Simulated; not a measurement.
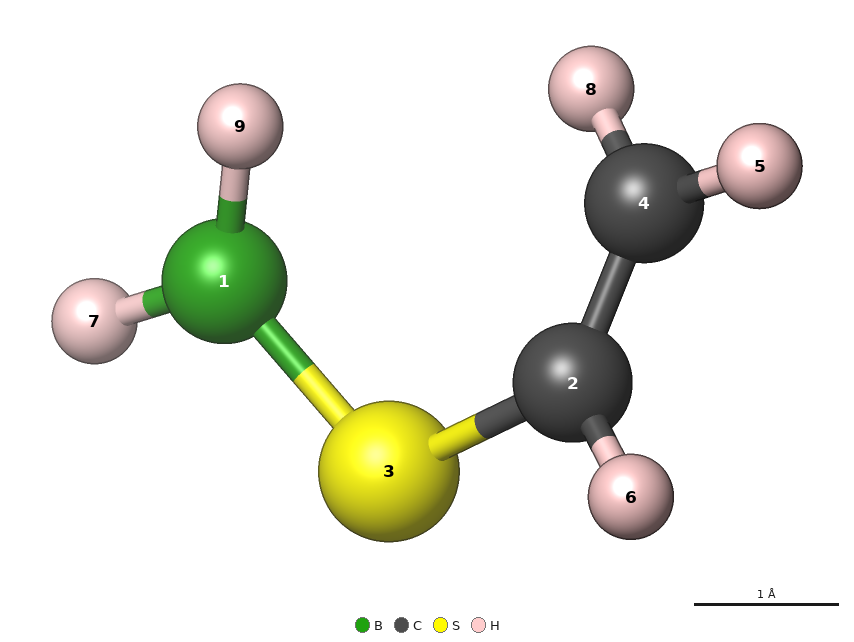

Computed geometry: PBE-D4/def2-SVP optimisation. No frequency run is at hand to confirm it as a minimum.

Which atoms are bonded, and how long are the bonds?

| bond | length (Å) |
| --- | --- |
| B1–S3 | 1.771 |
| B1–H7 | 1.213 |
| B1–H9 | 1.212 |
| C2–S3 | 1.787 |
| C2–C4 | 1.343 |
| C2–H6 | 1.104 |
| C4–H5 | 1.101 |
| C4–H8 | 1.101 |

Time and hardware: the run behind this (9 atoms in its input) took 43 s of wall time on 2 threads of Arm Neoverse V2. The host was shared, and the program was a development build.
